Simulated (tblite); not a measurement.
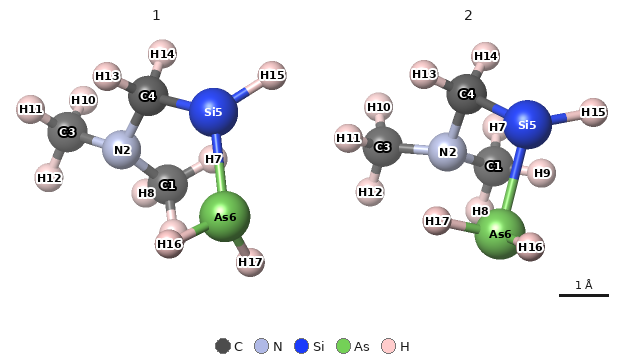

Two geometries of C₃H₁₁AsNSi (multiplicity 2), drawn at one scale. One is the start of a relaxation, the other its converged end. Style: ball-and-stick. Shown from a free direction.

The calculation used GFN2-xTB geometry optimisation, gas phase in tblite 0.8.0. 

**Which of the two is the end point?**

Structure 2 is the relaxed one. The atom that moves furthest after the best rigid fit is H17 (3.00 Å). Largest moves by element: H 3.00 Å, As 1.00 Å, C 0.57 Å, N 0.29 Å, Si 0.28 Å. Near-neighbour distances that change, for instance: N2–As6 3.626 → 2.903 Å, C4–Si5 1.832 → 1.929 Å, Si5–As6 2.272 → 2.330 Å, As6–H17 1.551 → 1.497 Å. Among the angles between lasting bonds that change: H16–As6–H17 114.6° → 89.3°, Si5–As6–H16 116.0° → 94.6°, Si5–As6–H17 113.6° → 92.3°. Among other motions, groups turn about C1–N2 by about 50°, N2–C4 by about 25°. Over 172 geometry steps the energy falls by 44.0 kcal/mol.

Cost: a run of the GFN2-xTB geometry optimisation behind this (17 atoms in its input) took 1.1 s of wall time on one thread of Arm Neoverse V2, with a peak memory of 0.18 GiB. The host was shared, so the time is rough.
